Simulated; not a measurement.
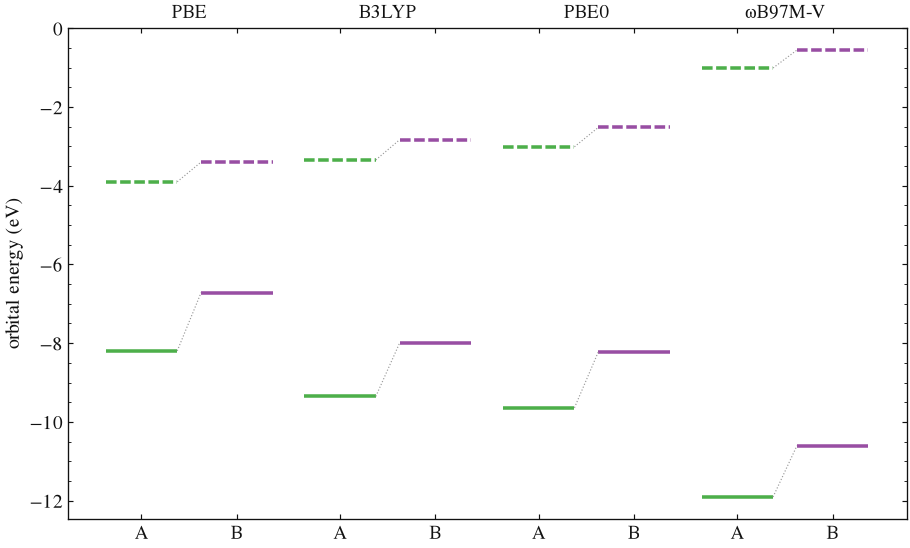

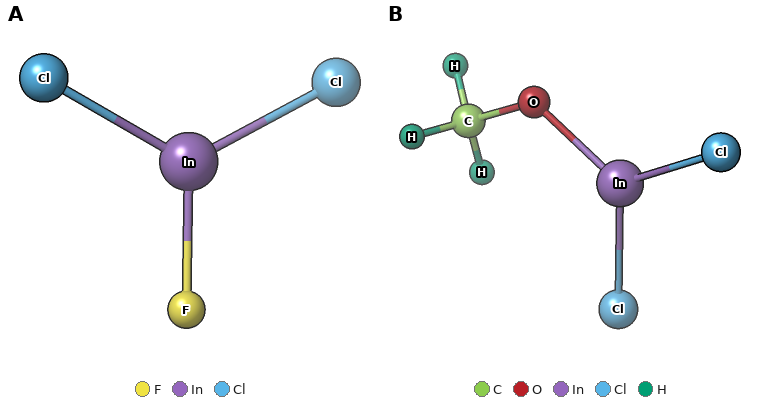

One change: A, InCl₂F (SMILES [F][In]([Cl])[Cl]), becomes B, CH₃Cl₂InO (SMILES C[O][In]([Cl])[Cl]). F on In is replaced by CH₃O (bound through O). HOMO (solid) and LUMO (dashed) computed in def2-TZVPP at PBE0-D4/def2-TZVP geometries, both minima by their frequencies, gas phase.

### What does the change do to HOMO and LUMO?

PBE: the HOMO rises by 1.48 eV, the LUMO rises by 0.50 eV, and the separation goes from 4.30 to 3.32 eV. B3LYP: the HOMO rises by 1.36 eV, the LUMO rises by 0.51 eV, and the separation goes from 6.01 to 5.16 eV. PBE0: the HOMO rises by 1.42 eV, the LUMO rises by 0.49 eV, and the separation goes from 6.63 to 5.71 eV. ωB97M-V: the HOMO rises by 1.30 eV, the LUMO rises by 0.45 eV, and the separation goes from 10.90 to 10.05 eV.

### Do the functionals agree on the effect?

They agree on the direction for both levels; the HOMO shift lies between 1.30 and 1.48 eV and the LUMO shift between 0.45 and 0.51 eV, while the separations themselves differ by up to 6.7 eV between functionals.

Caveats: core potentials past krypton; spin-orbit coupling is left out, and with In it can shift these values; one conformer of each flexible molecule.
